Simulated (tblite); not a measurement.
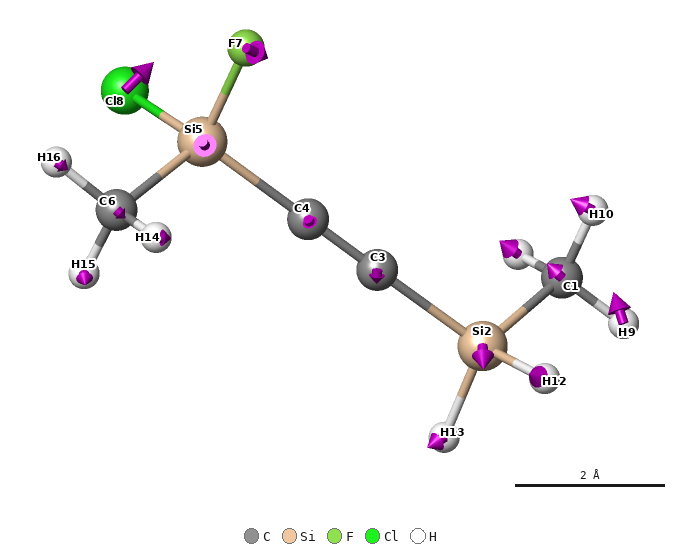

This is a relaxation of C₄H₈ClFSi₂. The starting structure is drawn; purple arrows show the displacements, magnified 5 times. The two geometries are superimposed by the best rigid fit.

The picture is a ball-and-stick view, seen from a free direction.

All numbers below come from GFN2-xTB geometry optimisation, gas phase (tblite 0.8.0). 

### What happened in the run?

The Cl atom moves most after the best rigid fit: 0.11 Å. Largest moves by element: Cl 0.11 Å, F 0.10 Å, H 0.09 Å, Si 0.09 Å, C 0.06 Å. Near-neighbour distances that change, for instance: C–Si 1.851 → 1.897 Å, Cl–Si 2.056 → 2.017 Å, H–Si 1.499 → 1.468 Å, C–Si 1.870 → 1.846 Å. Bond angles that change, for instance: C–Si–C 112.7° → 107.9°, H–Si–H 106.5° → 111.2°, C–Si–Cl 109.1° → 112.7°. After 48 geometry steps the energy has fallen by 0.118 eV. Cost: 0.77 s on 1 thread of Arm Neoverse N1, on a shared host.
